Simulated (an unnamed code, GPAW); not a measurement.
# How RbGeF3 (model structure) absorbs and reflects light

Aim: the dielectric function of RbGeF3 (model structure), and the optical constants that follow from it. The cell was made here by substitution or stacking, whether or not such a phase is known. It was built so: All Cs replaced by Rb and Pb replaced by Ge in the Pm-3m structure of CsPbF3. The cell is first relaxed with the unnamed code.

Main program and level: GPAW 26.7.0; DFT, RPBE, plane-wave PAW (GPAW data sets), scalar-relativistic, RPA, optical limit.

### 1. The structure

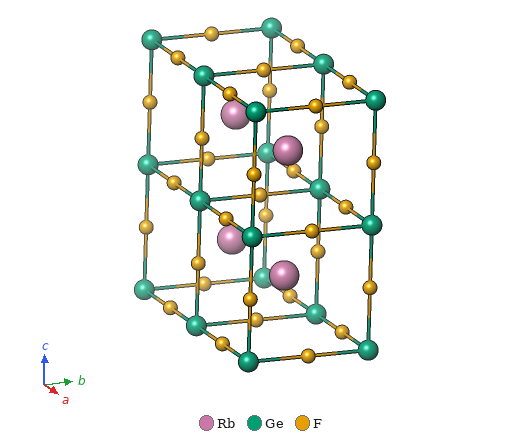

Start, viewed slightly off an axis; rubidium pink, germanium teal, fluorine orange. 2×1×2 cells are drawn. Some periodic images of atoms are drawn too.

### 2. Relaxation

The structure was built or cut out here, so it is relaxed before any spectrum is computed.

This step: DFT, RPBE, plane-wave PAW, default files, scalar-relativistic, relaxation (unnamed code).

File input.yaml:

```yaml
crystal:
  lattice:
    - [4.39179465, 0.0, 0.0]
    - [0.0, 4.39179465, 0.0]
    - [0.0, 0.0, 4.39179465]
  atoms:
    - { symbol: Rb, position: [0.5, 0.5, 0.5] }
    - { symbol: Ge, position: [0.0, 0.0, 0.0] }
    - { symbol: F, position: [0.0, 0.0, 0.5] }
    - { symbol: F, position: [0.0, 0.5, 0.0] }
    - { symbol: F, position: [0.5, 0.0, 0.0] }
kpoints:
  mp_grid: { grid: [5, 5, 5] }
scf:
  occupations: { method: fermi_dirac, width: 0.05 }
hamiltonian:
  xc: rpbe
output:
  forces: true
  stress: true
relax:
  f_tol: 0.02
  max_steps: 50
  cell: {}
```

Command:

```bash
> dft run input.yaml --threads 1 --pin off --max-ram 4096MiB --backend cpu --events-out ev --progress --plain --runs-dir out
```

Numbers of over 12 decimals in the logs are rounded to 6 here.

The program printed:

```text
Engine: dft, aarch64-unknown-linux-gnu
Pseudopotentials: kind: paw
Pseudopotential: Rb, paw, valence charge 9, recommended cutoff 420 eV (normal), Rb.paw
Pseudopotential: Ge, paw, valence charge 14, recommended cutoff 420 eV (normal), Ge.paw
Pseudopotential: F, paw, valence charge 7, recommended cutoff 420 eV (normal), F.paw
Functional definition: RPBE
  parameter kappa = 0.804
  parameter beta = 0.066725
  exchange = rpbe_x(kappa = kappa, mu = beta*pi^2/3)
  correlation = pbe_c(beta = beta)
Crystal: 5 atoms, lattice volume = 84.708 Å³
Basis set: ecut = 420 eV, 1647 PW (Γ), exchange–correlation on 60×60×60 points (8 copies of the dense FFT grid, shifted against one another)
Bands: 27, of which v1, the nominal top of the filled ones, is band 22 counted from 1 (21 counted from 0)
Symmetry: 48 space group operations
Space group: Pm-3m (ITA 221), of the structure as read, at distance tolerance 4.4e-5 Å
k-points: 10 of 125
Non-local potential: Rb, projectors of the file, l = 0: 3, l = 1: 2, l = 2: 2
Non-local potential: Ge, projectors of the file, l = 0: 2, l = 1: 2, l = 2: 3, l = 3: 1
Non-local potential: F, projectors of the file, l = 0: 2, l = 1: 2, l = 2: 1
PAW form: soft (Blöchl's): semilocal exchange-correlation on the pseudo side does not see the compensation charge
PAW frozen core: Rb, regenerated for the run's functional, and the local potential with it (the file was generated under x = pbe(κ = 0.804, μ = 0.219515), c = pbe(β = 0.066725))
PAW frozen core: Ge, regenerated for the run's functional, and the local potential with it (the file was generated under x = pbe(κ = 0.804, μ = 0.219515), c = pbe(β = 0.066725))
PAW frozen core: F, regenerated for the run's functional, and the local potential with it (the file was generated under x = pbe(κ = 0.804, μ = 0.219515), c = pbe(β = 0.066725))
PAW one-centre angular grid: Rb, 110 points (default); XC on 64 Gauss nodes
PAW one-centre angular grid: Ge, 590 points (default); XC on 64 Gauss nodes
PAW one-centre angular grid: F, 110 points (default); XC on 64 Gauss nodes
Initial density: superposition of atomic densities (neutral atoms: chi_scale 0, normalization atom), corrected by the library's trained network
Initial wavefunctions: pseudopotential atomic-orbital guess
Functional: x = rpbe, c = pbe(β = 0.066725)
SCF iter   1: F=—  HF=-10009.253706 eV  |F-HF|=—  |Δ(HF+E_count)|=         —  Δρ=5.05e-3  dr2=2.08e-2  ethr=1.77e-3  ⟨swp⟩=6.2  Hψ=1231  notcnv=0
preconditioner: auto → Resta (q_TF=auto, 2.446 Å⁻¹)  ε∞=2.9  [insulator: Δε(μ)=2.953 eV  Ē_g=19.360 eV  σ=0.050 eV  W_gap=1.00  n_scr=18 (ndim 8)  ℏωp=26.8 eV  f_vac=0.063  D(μ)=0.00/eV (n_scr^D=0)  ε∞_Penn≈2.9]
SCF iter   2: F=—  HF=-10009.249666 eV  |F-HF|=—  |Δ(HF+E_count)|=   4.04e-3  Δρ=2.49e-3  dr2=1.82e-3  ethr=4.72e-5  ⟨swp⟩=2.5  Hψ=547  notcnv=0  defer=7
SCF iter   3: F=—  HF=-10009.249677 eV  |F-HF|=—  |Δ(HF+E_count)|=   1.03e-5  Δρ=1.01e-3  dr2=6.16e-4  ethr=4.14e-6  ⟨swp⟩=2.1  Hψ=354  notcnv=0  defer=7
SCF iter   4: F=—  HF=-10009.249861 eV  |F-HF|=—  |Δ(HF+E_count)|=   1.84e-4  Δρ=4.13e-4  dr2=9.46e-5  ethr=1.40e-6  ⟨swp⟩=2.8  Hψ=464  notcnv=0  defer=7
SCF iter   5: F=—  HF=-10009.250240 eV  |F-HF|=—  |Δ(HF+E_count)|=   3.79e-4  Δρ=9.49e-5  dr2=7.88e-6  ethr=2.15e-7  ⟨swp⟩=2.0  Hψ=427  notcnv=0  defer=7
SCF iter   6: F=—  HF=-10009.250253 eV  |F-HF|=—  |Δ(HF+E_count)|=   1.29e-5  Δρ=1.58e-5  dr2=3.08e-7  ethr=1.79e-8  ⟨swp⟩=2.1  Hψ=409  notcnv=0  defer=7
SCF iter   7: F=-10009.250253 eV  HF=-10009.250253 eV  |F-HF|=1.03e-8  |Δ(HF+E_count)|=   7.39e-7  Δρ=2.72e-6  dr2=1.26e-8  ethr=2.27e-10  ⟨swp⟩=4.8  Hψ=996  notcnv=0
SCF 1 converged in 7 iterations: F = -10009.250253 eV  dr2 = 1.26e-8
  greatest PAW one-centre occupation: 0.999 electrons in one spin orbital (limit 2), on the Ge atom at site 1 (counted from 0), in its partial waves of l = 2
relax step   1: F+E_penalty+E_count = -10009.25025346 eV  Δ(F+E_penalty+E_count) = +0.000e0 eV  max|allowed force component| = 4.778e-29 eV/Å  Δτ_max = 0.0000 Å  P = +6.955 GPa  Ω = 84.708 Å³  (7 SCF iters, dr2 threshold 1.00e-7 eV, accepted)
Crystal: 5 atoms, lattice volume = 92.930 Å³
Basis set: ecut = 420 eV, 1839 PW (Γ), exchange–correlation on 60×60×60 points (8 copies of the dense FFT grid, shifted against one another)
Initial density: handed on by an earlier stage of this run
Initial wavefunctions: those handed on with the density
iter 1 solved again at ethr=1.84e-4 eV; its pass at ethr=3.10e-3 eV (dr2=8.10e-2 eV) is discarded
SCF iter   1: F=—  HF=-10009.447326 eV  |F-HF|=—  |Δ(HF+E_count)|=         —  Δρ=7.76e-3  dr2=8.25e-2  ethr=1.84e-4  ⟨swp⟩=1.0  Hψ=1417  notcnv=0
preconditioner: auto → Resta (q_TF=auto, 2.409 Å⁻¹)  ε∞=2.8  [insulator: Δε(μ)=3.270 eV  Ē_g=18.837 eV  σ=0.050 eV  W_gap=1.00  n_scr=26 (ndim 8)  ℏωp=25.6 eV  f_vac=0.116  D(μ)=0.00/eV (n_scr^D=0)  ε∞_Penn≈2.8]
SCF iter   2: F=—  HF=-10009.422741 eV  |F-HF|=—  |Δ(HF+E_count)|=   2.46e-2  Δρ=4.90e-3  dr2=1.29e-2  ethr=1.84e-4  ⟨swp⟩=2.7  Hψ=480  notcnv=0
SCF iter   3: F=—  HF=-10009.418683 eV  |F-HF|=—  |Δ(HF+E_count)|=   4.06e-3  Δρ=1.70e-3  dr2=3.99e-3  ethr=2.94e-5  ⟨swp⟩=2.6  Hψ=513  notcnv=0
SCF iter   4: F=—  HF=-10009.417510 eV  |F-HF|=—  |Δ(HF+E_count)|=   1.17e-3  Δρ=3.76e-4  dr2=9.52e-5  ethr=9.07e-6  ⟨swp⟩=2.0  Hψ=422  notcnv=0
SCF iter   5: F=—  HF=-10009.418822 eV  |F-HF|=—  |Δ(HF+E_count)|=   1.31e-3  Δρ=7.39e-5  dr2=2.36e-6  ethr=2.16e-7  ⟨swp⟩=2.0  Hψ=489  notcnv=0
SCF iter   6: F=-10009.418827 eV  HF=-10009.418827 eV  |F-HF|=4.30e-7  |Δ(HF+E_count)|=   4.25e-6  Δρ=2.25e-5  dr2=3.66e-7  ethr=1.14e-9  ⟨swp⟩=5.0  Hψ=1016  notcnv=0
SCF 2 converged in 6 iterations: F = -10009.418827 eV  dr2 = 3.66e-7
relax step   2: F+E_penalty+E_count = -10009.41882697 eV  Δ(F+E_penalty+E_count) = -1.686e-1 eV  max|allowed force component| = 3.349e-30 eV/Å  Δτ_max = 0.0000 Å  P = +0.669 GPa  Ω = 92.930 Å³  energy of the carried Pulay correction = -1.761e-2 eV  (6 SCF iters, dr2 threshold 5.00e-7 eV, accepted)
Crystal: 5 atoms, lattice volume = 93.899 Å³
iter 1 solved again at ethr=2.21e-6 eV; its pass at ethr=3.10e-3 eV (dr2=9.71e-4 eV) is discarded
SCF iter   1: F=—  HF=-10009.418083 eV  |F-HF|=—  |Δ(HF+E_count)|=         —  Δρ=8.84e-4  dr2=1.03e-3  ethr=2.21e-6  ⟨swp⟩=2.0  Hψ=1340  notcnv=0
preconditioner: auto → Resta (q_TF=auto, 2.404 Å⁻¹)  ε∞=2.8  [insulator: Δε(μ)=3.209 eV  Ē_g=18.796 eV  σ=0.050 eV  W_gap=1.00  n_scr=26 (ndim 8)  ℏωp=25.4 eV  f_vac=0.110  D(μ)=0.00/eV (n_scr^D=0)  ε∞_Penn≈2.8]
SCF iter   2: F=—  HF=-10009.417785 eV  |F-HF|=—  |Δ(HF+E_count)|=   2.98e-4  Δρ=5.53e-4  dr2=1.57e-4  ethr=2.21e-6  ⟨swp⟩=2.1  Hψ=456  notcnv=0
SCF iter   3: F=—  HF=-10009.419047 eV  |F-HF|=—  |Δ(HF+E_count)|=   1.26e-3  Δρ=1.88e-4  dr2=4.85e-5  ethr=3.57e-7  ⟨swp⟩=3.0  Hψ=531  notcnv=0
SCF iter   4: F=—  HF=-10009.419035 eV  |F-HF|=—  |Δ(HF+E_count)|=   1.13e-5  Δρ=4.37e-5  dr2=1.34e-6  ethr=1.10e-7  ⟨swp⟩=2.1  Hψ=416  notcnv=0
SCF iter   5: F=-10009.419037 eV  HF=-10009.419037 eV  |F-HF|=2.07e-8  |Δ(HF+E_count)|=   1.71e-6  Δρ=1.28e-5  dr2=6.50e-8  ethr=1.14e-9  ⟨swp⟩=4.0  Hψ=970  notcnv=0
SCF 3 converged in 5 iterations: F = -10009.419037 eV  dr2 = 6.50e-8
relax step   3: F+E_penalty+E_count = -10009.41903703 eV  Δ(F+E_penalty+E_count) = -2.101e-4 eV  max|allowed force component| = 1.348e-29 eV/Å  Δτ_max = 0.0000 Å  P = +0.055 GPa  Ω = 93.899 Å³  energy of the carried Pulay correction = -1.958e-2 eV  (5 SCF iters, dr2 threshold 5.00e-7 eV, accepted)
[...]
relax step   4: F+E_penalty+E_count = -10009.41887607 eV  Δ(F+E_penalty+E_count) = +1.610e-4 eV  max|allowed force component| = 1.646e-29 eV/Å  Δτ_max = 0.0000 Å  P = +0.001 GPa  Ω = 93.986 Å³  energy of the carried Pulay correction = -1.976e-2 eV  (5 SCF iters, dr2 threshold 7.47e-9 eV, accepted)
[...]
relax step   5: F+E_penalty+E_count = -10009.46049548 eV  Δ(F+E_penalty+E_count) = -4.162e-2 eV  max|allowed force component| = 1.730e-29 eV/Å  Δτ_max = 0.0000 Å  P = +0.848 GPa  Ω = 93.986 Å³  stress off target by 8.48e-1 GPa  SCF on the basis re-selected at this cell (its energy is not comparable with the rows above)  (9 SCF iters)
[...]
relax step   6: F+E_penalty+E_count = -10009.46174357 eV  Δ(F+E_penalty+E_count) = -1.248e-3 eV  max|allowed force component| = 4.944e-30 eV/Å  Δτ_max = 0.0000 Å  P = +0.156 GPa  Ω = 95.388 Å³  energy of the carried Pulay correction = -3.107e-3 eV  (5 SCF iters, dr2 threshold 5.00e-7 eV, accepted)
[...]
relax step   7: F+E_penalty+E_count = -10009.46114621 eV  Δ(F+E_penalty+E_count) = +5.974e-4 eV  max|allowed force component| = 2.531e-30 eV/Å  Δτ_max = 0.0000 Å  P = +0.008 GPa  Ω = 95.703 Å³  energy of the carried Pulay correction = -3.865e-3 eV  (5 SCF iters, dr2 threshold 6.06e-8 eV, accepted)
iter 1 solved again at ethr=1.44e-7 eV; its pass at ethr=3.10e-3 eV (dr2=6.36e-5 eV) is discarded
SCF iter   1: F=—  HF=-10009.459996 eV  |F-HF|=—  |Δ(HF+E_count)|=         —  Δρ=3.58e-4  dr2=6.64e-6  ethr=1.44e-7  ⟨swp⟩=4.1  Hψ=1999  notcnv=0
preconditioner: auto → Resta (q_TF=auto, 2.397 Å⁻¹)  ε∞=2.8  [insulator: Δε(μ)=3.240 eV  Ē_g=18.702 eV  σ=0.050 eV  W_gap=1.00  n_scr=26 (ndim 8)  ℏωp=25.2 eV  f_vac=0.115  D(μ)=0.00/eV (n_scr^D=0)  ε∞_Penn≈2.8]
SCF iter   2: F=—  HF=-10009.463889 eV  |F-HF|=—  |Δ(HF+E_count)|=   3.89e-3  Δρ=1.76e-4  dr2=2.70e-6  ethr=1.51e-8  ⟨swp⟩=2.0  Hψ=490  notcnv=0
SCF iter   3: F=—  HF=-10009.464982 eV  |F-HF|=—  |Δ(HF+E_count)|=   1.09e-3  Δρ=8.54e-5  dr2=2.92e-7  ethr=6.13e-9  ⟨swp⟩=2.0  Hψ=397  notcnv=0
SCF iter   4: F=—  HF=-10009.465313 eV  |F-HF|=—  |Δ(HF+E_count)|=   3.31e-4  Δρ=5.50e-6  dr2=1.97e-8  ethr=6.64e-10  ⟨swp⟩=2.0  Hψ=490  notcnv=0
SCF iter   5: F=—  HF=-10009.465313 eV  |F-HF|=—  |Δ(HF+E_count)|=   4.19e-8  Δρ=1.34e-6  dr2=9.37e-10  ethr=4.48e-11  ⟨swp⟩=2.3  Hψ=428  notcnv=0
SCF iter   6: F=—  HF=-10009.465313 eV  |F-HF|=—  |Δ(HF+E_count)|=   5.71e-9  Δρ=5.57e-7  dr2=1.74e-10  ethr=2.13e-12  ⟨swp⟩=2.0  Hψ=480  notcnv=0
SCF iter   7: F=-10009.465313 eV  HF=-10009.465313 eV  |F-HF|=4.37e-11  |Δ(HF+E_count)|=  4.77e-10  Δρ=7.74e-8  dr2=2.75e-12  ethr=1.00e-12  ⟨swp⟩=4.3  Hψ=975  notcnv=0
SCF 8 converged in 7 iterations: F = -10009.465313 eV  dr2 = 2.75e-12
relax step   8: F+E_penalty+E_count = -10009.46531273 eV  Δ(F+E_penalty+E_count) = -4.167e-3 eV  max|allowed force component| = 4.122e-30 eV/Å  Δτ_max = 0.0000 Å  P = +0.034 GPa  Ω = 95.703 Å³  stress off target by 3.35e-2 GPa  SCF on the basis re-selected at this cell (its energy is not comparable with the rows above)  (7 SCF iters)
basis re-selected at this cell: Δ(F+E_penalty+E_count) = -4.167e-3 eV, ΔP = +0.026 GPa vs the last step (what re-selecting the basis moved, of the pressure what is left beyond the Pulay correction that the steps carried, after the strain that the cell walked since its last selection, with what the two solves' SCF thresholds leave and, on support functions, any second-order correction that the steps lacked; it is no m [...]
SCF converged after 7 iterations
Free energy (F): -10009.465313 eV
Harris-Foulkes:  -10009.465313 eV  (|F-HF|=4.37e-11)
Internal energy: -10009.465313 eV  (E = F + TS)
E sigma→0 (E₀):  -10009.465313 eV
Fermi energy:    5.911715 eV
--- Per-component energies (eV) ---
  E_band       = -379.296985
  E_kinetic    = 919.619128
  E_local      = -5171.844305  (includes V_loc(G=0)·N_el)
  E_nonlocal   = 799.131386
  E_hartree    = 2054.763399
  E_xc         = -448.548968
  E_vxc        = -509.107332  (∫ρ·V_xc dr)
  E_paw        = -5245.652282  (= ΣΔE_a)
  E_vpaw       = -526.629353  (= ΣTr[D̂ρ^β])
  E_aug_tail   = 0.006695  (compensation charges beyond the density's cutoff)
  E_ewald      = -2916.623938
  E_core_change = -0.316428  (= ΣΔE_core)
  E_smearing   = -0.000000  (= −TS)
  E_closure    = 0.000000  (closes the sum)
  Σ components = -10009.465313   (vs F -10009.465313, Δ=0.00e0)
--- Forces (eV/Å), atoms counted from 1 ---
  atom   1  Rb     0.00000000     0.00000000    -0.00000000
  atom   2  Ge    -0.00000000    -0.00000000    -0.00000000
  atom   3  F     -0.00000000    -0.00000000    -0.00000000
  atom   4  F     -0.00000000    -0.00000000    -0.00000000
  atom   5  F     -0.00000000     0.00000000    -0.00000000
  max |Σ_I F_I| component: 5.69e-30 eV/Å
--- Stress (GPa, compression-positive) ---
        0.033500       0.000000       0.000000
        0.000000       0.033500      -0.000000
        0.000000      -0.000000       0.033500
  P = ⅓ Tr σ = 0.0335 GPa (0.335 kbar)
--- Relaxed structure (6 steps of the walk, 6 accepted, 2 SCFs on fresh bases) ---
  F+E_penalty+E_count = -10009.46531273 eV   max|allowed force component| = 4.122e-30 eV/Å   (the final SCF, on the basis selected at the relaxed cell)
  cell:  # Å, volume = 95.7030 Å³
    - [4.574130, 0, 0]
    - [0, 4.574130, 0]
    - [0, 0, 4.574130]
  atoms:
    - { symbol: Rb, position: [0.5, 0.5, 0.5] }
    - { symbol: Ge, position: [0, 0, 0] }
    - { symbol: F, position: [0, 0, 0.5] }
    - { symbol: F, position: [0, 0.5, 0] }
    - { symbol: F, position: [0.5, 0, 0] }
```

The job ended after 11 s (1 thread of Arm Neoverse V2, shared host; peak memory 0.34 GiB).

Step by step:

| step | energy less that of the first step (eV) | largest force component (eV/Å) | pressure (GPa) | volume (Å³) |
| --- | --- | --- | --- | --- |
| 1 | 0.0000 | 0.0000 | 6.95 | 84.71 |
| 2 | -0.1686 | 0.0000 | 0.67 | 92.93 |
| 3 | -0.1688 | 0.0000 | 0.05 | 93.90 |
| 4 | -0.1686 | 0.0000 | 0.00 | 93.99 |
| 5* | -0.2102 | 0.0000 | 0.85 | 93.99 |
| 6 | -0.2115 | 0.0000 | 0.16 | 95.39 |
| 7 | -0.2109 | 0.0000 | 0.01 | 95.70 |
| 8* | -0.2151 | 0.0000 | 0.03 | 95.70 |

Relaxation steps marked * repeat the geometry before them on a plane-wave basis chosen anew for their cell, so energy and pressure can jump there.

Forces are held to the 48 operations that the run works with; a distortion that breaks them can't arise in this run.

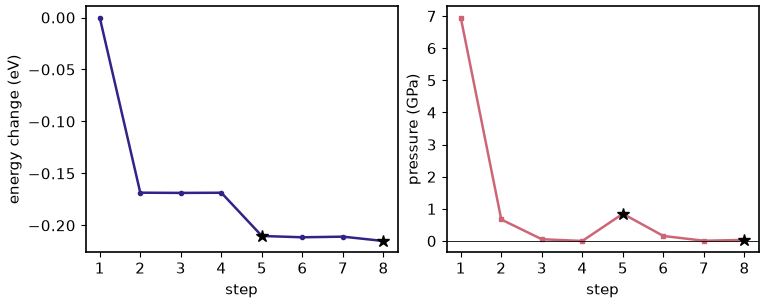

Energy and pressure along the relaxation. Stars mark steps on a basis chosen anew.

| conventional cell, symmetrised | before | after | change |
| --- | --- | --- | --- |
| a (Å) | 4.392 | 4.574 | +4.2 % |
| b (Å) | 4.392 | 4.574 | +4.2 % |
| c (Å) | 4.392 | 4.574 | +4.2 % |
| volume (Å³/atom) | 16.94 | 19.14 | +13.0 % |

The relaxed structure:

```xyz
5
Lattice="4.5741 0.0000 0.0000 0.0000 4.5741 0.0000 0.0000 0.0000 4.5741" Properties=species:S:1:pos:R:3 pbc="T T T"
Rb    2.2871    2.2871    2.2871
Ge    0.0000    0.0000    0.0000
F     0.0000    0.0000    2.2871
F     0.0000    2.2871    0.0000
F     2.2871    0.0000    0.0000
```

The relaxation ends with a pressure of 0.03 GPa.

(Continued in part 2 of 3.)

[Machine, clock and banner lines and Python warnings are left out of the logs.]

[Logs are printed without paths, hosts, clocks, repeated set-up lines and the standing remarks that a program may print on its own settings, such as how far it seeks lower states.]

[Hosts, paths, dates, database ids (printed as entryN), source tags and the programs' standing remarks are cut or masked in the printed files.]
